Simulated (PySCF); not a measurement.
**NMR shielding calculation of C₅H₁₂Si₂**

C₅H₁₂Si₂, computed with GIAO PBE0/pcSseg-1 NMR shielding, non-relativistic, gas phase (PySCF 2.14.0).

The geometry comes from this level: GFN2-xTB. Figures and captions count atoms from 1; the log counts them from 0 in places.

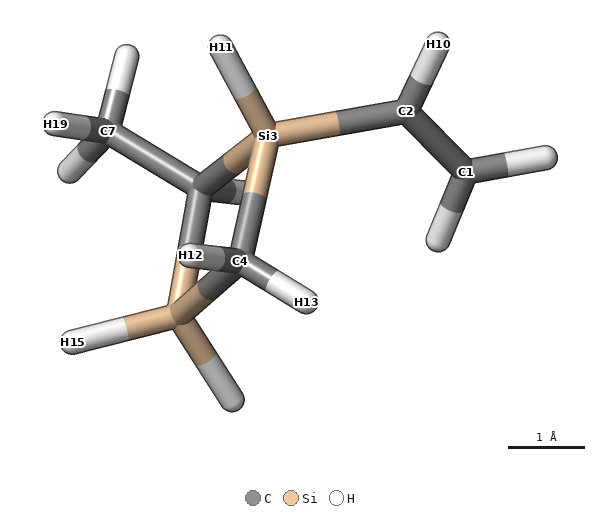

Fig. 1: The structure as given in the input (stick view, seen at a tilt; atoms are numbered from 1 in the order of the input).

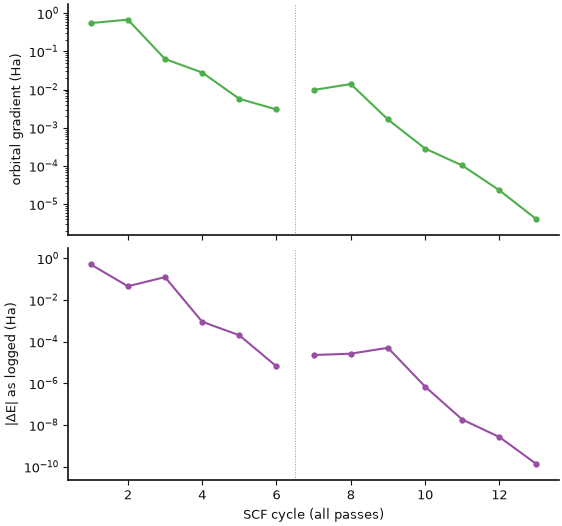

Fig. 2: Convergence of the self-consistent field: orbital gradient and size of the energy change against the SCF cycle. The dotted line marks the change from a coarse to the final integration grid. The first 6 cycles use a coarse grid, the final grid takes over at cycle 7, and the field converges after 13 cycles in all.

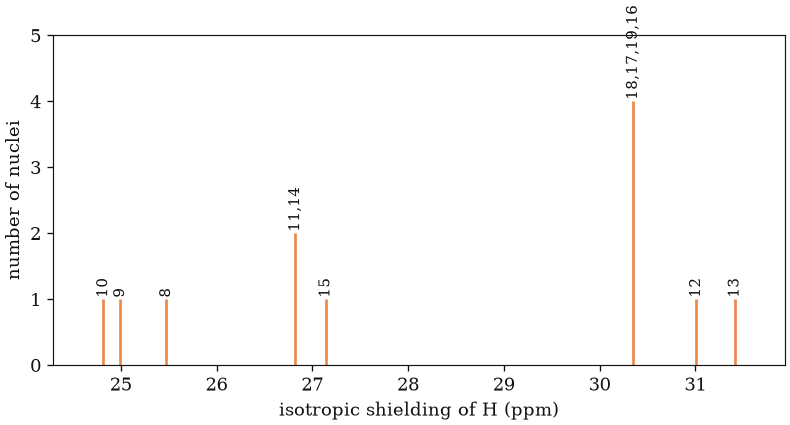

Fig. 3: Isotropic shieldings of the hydrogen nuclei in this fixed geometry, labelled by atom number; shielding grows to the right, so chemical shift grows to the left. The least shielded is H10 (24.8 ppm), the most shielded H13 (31.4 ppm).

These pictures come from the run below.

**The input**
```
{"job": {"kind": "nmr", "xc": "PBE0", "basis": "pcSseg-1", "pop": false}, "charge": 0, "multiplicity": 1}
C      2.739780    -0.443193    -0.667826
C      2.282192    -0.175524     0.545095
Si     0.448979    -0.078144     0.967943
C     -0.520115    -1.690421     0.568295
Si    -1.532004    -0.834337    -0.816732
C     -0.618915     0.803546    -0.377427
C     -1.498826     1.947095     0.112400
H      2.070479    -0.612827    -1.496620
H      3.793364    -0.506322    -0.897553
H      2.995986    -0.013171     1.342582
H      0.279434     0.441580     2.332136
H     -1.123092    -2.064659     1.391009
H      0.098587    -2.519704     0.236002
H     -1.264442    -1.330494    -2.170166
H     -2.978305    -0.808588    -0.586083
H     -0.012783     1.180853    -1.204242
H     -2.150193     2.306626    -0.683949
H     -0.892909     2.784362     0.457934
H     -2.127020     1.622574     0.939741
```

The first line tells a small driver script what to run in PySCF; the rest is the geometry in Å.

Run as:
```bash
OMP_NUM_THREADS=1 python <driver script> task.json out
```

**Output**
```
coarse grid: 16120 points
cycle   1  E = -776.0553796249  dE =  5.111e-01  |g| = 5.516e-01  |ddm| = 3.883e+00
cycle   2  E = -776.0095406936  dE =  4.584e-02  |g| = 6.804e-01  |ddm| = 1.174e+00
cycle   3  E = -776.1350618105  dE = -1.255e-01  |g| = 6.323e-02  |ddm| = 7.533e-01
cycle   4  E = -776.1359681169  dE = -9.063e-04  |g| = 2.806e-02  |ddm| = 9.336e-02
cycle   5  E = -776.1361716445  dE = -2.035e-04  |g| = 5.742e-03  |ddm| = 2.821e-02
cycle   6  E = -776.1361782028  dE = -6.558e-06  |g| = 3.028e-03  |ddm| = 7.175e-03
final grid: 144360 points
cycle   7  E = -776.1777123442  dE = -2.297e-05  |g| = 9.809e-03  |ddm| = 2.583e-02
cycle   8  E = -776.1776857935  dE =  2.655e-05  |g| = 1.401e-02  |ddm| = 2.046e-02
cycle   9  E = -776.1777368623  dE = -5.107e-05  |g| = 1.657e-03  |ddm| = 1.252e-02
cycle  10  E = -776.1777375676  dE = -7.054e-07  |g| = 2.873e-04  |ddm| = 1.540e-03
cycle  11  E = -776.1777375860  dE = -1.840e-08  |g| = 1.036e-04  |ddm| = 3.474e-04
cycle  12  E = -776.1777375887  dE = -2.667e-09  |g| = 2.320e-05  |ddm| = 1.027e-04
cycle  13  E = -776.1777375888  dE = -1.339e-10  |g| = 4.043e-06  |ddm| = 3.136e-05
converged SCF energy = -776.1777375888

GIAO shielding tensors (ppm)
atom      isotropic    diamagn.    paramagn.     s11        s22        s33       span
  0 C       43.233     255.098    -211.865    -83.940     45.894    167.746    251.687
  1 C       41.062     262.256    -221.194    -80.906     26.645    177.448    258.354
  2 Si     359.464     882.941    -523.477    325.473    367.509    385.410     59.937
  3 C      190.818     259.405     -68.587    175.906    190.596    205.953     30.047
  4 Si     379.354     882.044    -502.691    342.205    370.740    425.115     82.910
  5 C      170.851     258.680     -87.829    147.286    175.614    189.652     42.367
  6 C      170.612     243.095     -72.483    157.717    169.960    184.159     26.442
  7 H       25.474      34.301      -8.826     21.776     24.399     30.248      8.472
  8 H       24.994      28.356      -3.361     22.359     24.382     28.242      5.884
  9 H       24.817      30.241      -5.424     23.007     24.441     27.002      3.994
 10 H       26.819      31.037      -4.218     23.995     24.897     31.563      7.568
 11 H       31.007      31.368      -0.361     27.098     27.533     38.390     11.292
 12 H       31.411      32.266      -0.856     27.507     28.272     38.453     10.946
 13 H       26.823      30.621      -3.798     24.083     24.494     31.892      7.809
 14 H       27.138      30.530      -3.391     24.315     25.135     31.964      7.649
 15 H       30.392      34.848      -4.456     26.128     30.339     34.709      8.581
 16 H       30.330      28.550       1.780     25.193     27.928     37.867     12.674
 17 H       30.326      29.175       1.151     25.092     28.211     37.675     12.583
 18 H       30.346      29.786       0.560     26.365     29.166     35.507      9.142
```

**Summary**

```csv
quantity,value
outcome,converged
total energy,−776.177738 hartree
HOMO,−7.34 eV
LUMO,−0.74 eV
dipole moment,0.55 D
"isotropic shielding, C",41.1 to 190.8 ppm
"isotropic shielding, Si",359.5 to 379.4 ppm
"isotropic shielding, H",24.8 to 31.4 ppm
hardware,"1 CPU thread, shared host"
wall time,47 s
peak memory,0.92 GiB
```

**Notes**

Settings chosen away from the usual ones: PBE0/pcSseg-1.

Hardware: one thread of Intel Xeon at 2.7 GHz. The machine was shared with other jobs.
